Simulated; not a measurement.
# CuMo2: a trial structure relaxed

Where does CuMo2 go from the start given, AlB2 type (P6/mmm, No. 191)?

Method: DFT PBE, scalar-relativistic, plane waves, PAW.

1 further run of the same task is left out (it didn't finish).

### 1 Starting point

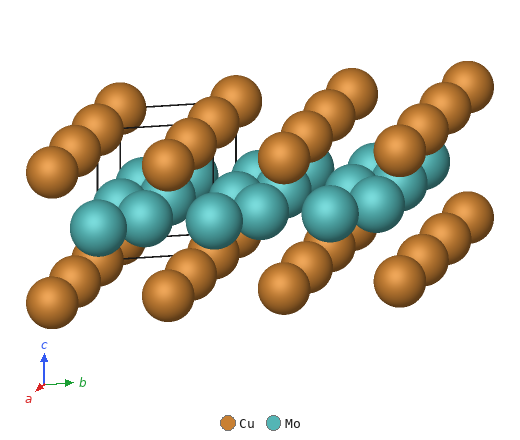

The starting structure, seen slightly off an axis (copper orange, molybdenum teal). 3×3×1 cells are drawn. Atoms on the faces are drawn again on the opposite ones.

Structure file:

```cif
data_structure
_symmetry_space_group_name_H-M 'P 1'
_symmetry_Int_Tables_number 1
_cell_length_a 3.4856
_cell_length_b 3.4856
_cell_length_c 3.7635
_cell_angle_alpha 90.000
_cell_angle_beta 90.000
_cell_angle_gamma 120.000
_cell_volume 39.60
loop_
_atom_site_label
_atom_site_type_symbol
_atom_site_fract_x
_atom_site_fract_y
_atom_site_fract_z
_atom_site_occupancy
Cu1 Cu 0.00000 0.00000 0.00000 1
Mo1 Mo 0.33333 0.66667 0.50000 1
Mo2 Mo 0.66667 0.33333 0.50000 1
```

This is candidate A: AlB2 type (P6/mmm, No. 191).

### 2 A first look at the start (candidate A)

input.yaml

```yaml
crystal:
  lattice:
    - [3.4856197668, 0.0, 0.0]
    - [-1.7428098834, 3.018635266, 0.0]
    - [0.0, 0.0, 3.7635429376]
  atoms:
    - { symbol: Cu, position: [0.0, 0.0, 0.0] }
    - { symbol: Mo, position: [0.3333333333, 0.6666666667, 0.5] }
    - { symbol: Mo, position: [0.6666666667, 0.3333333333, 0.5] }
basis:
  ecutwfc: 420
kpoints:
  mp_grid: { grid: [6, 6, 6] }
hamiltonian:
  xc: pbe
scf:
  occupations: { method: gaussian, width: 0.1 }
  lower_state_search: "off"
output:
  forces: true
  stress: true
  eigenvalues: true
```

Started as:

```sh
$ dft run input.yaml --threads 1 --pin off --max-ram 2560MiB --backend cpu --events-out ev --progress --plain --runs-dir out
```

The program printed, shortened:

```text
Warning: RAYON_NUM_THREADS=1 ignored (pool sized by the plan → 1); use --threads N
[...]
Pseudopotentials: kind: paw
Pseudopotential: Cu, paw, valence charge 19, recommended cutoff 420 eV (normal), Cu.paw
Pseudopotential: Mo, paw, valence charge 14, recommended cutoff 420 eV (normal), Mo.paw
Functional definition: PBE
[...]
Crystal: 3 atoms, lattice volume = 39.599 Å³
Basis set: ecut = 420 eV, 775 PW (Γ), exchange–correlation on 48×48×54 points (8 copies of the dense FFT grid, shifted against one another)
Bands: 29, of which v1, the nominal top of the filled ones, is band 24 counted from 1 (23 counted from 0)
Symmetry: 24 space group operations
Space group: P6/mmm (ITA 191), of the structure as read, at distance tolerance 3.4e-5 Å
[...]
SCF iter   8: F=-16528.982462 eV  HF=-16528.982462 eV  |F-HF|=2.07e-9  |Δ(HF+E_count)|=   3.69e-8  Δρ=8.28e-6  dr2=1.98e-8  ethr=2.13e-10  ⟨swp⟩=8.3  Hψ=3366  notcnv=0
[...]
SCF converged after 8 iterations
Free energy (F): -16528.982462 eV
[...]
E sigma→0 (E₀):  -16528.977422 eV
Entropy (-TS):   -0.010081 eV (-3.360 meV/atom)
Fermi energy:    22.242511 eV
[...]
--- Forces (eV/Å), atoms counted from 1 ---
  atom   1  Cu    -0.00000000     0.00000000     0.00000000
  atom   2  Mo     0.00000000    -0.00000000     0.00000000
  atom   3  Mo    -0.00000000     0.00000000    -0.00000000
[...]
--- Stress (GPa, compression-positive) ---
      149.217684       0.000000      -0.000000
       -0.000000     149.217684      -0.000000
       -0.000000      -0.000000      18.067344
  P = ⅓ Tr σ = 105.5009 GPa (1055.009 kbar)
--- Band table (eV; the first three rows and the last of 28) ---
[...]
```

Wall time 2 s (1 thread of Intel Xeon Platinum 8375C at 2.90GHz (Ice Lake), shared host); peak memory 0.37 GiB.

The probe gives pressure 105.5 GPa, largest force 0.00 eV/Å, gap on this mesh none (metal). Stress or forces are large, so a loose relaxation on a coarse mesh comes first.

[end of part 1 of 3]
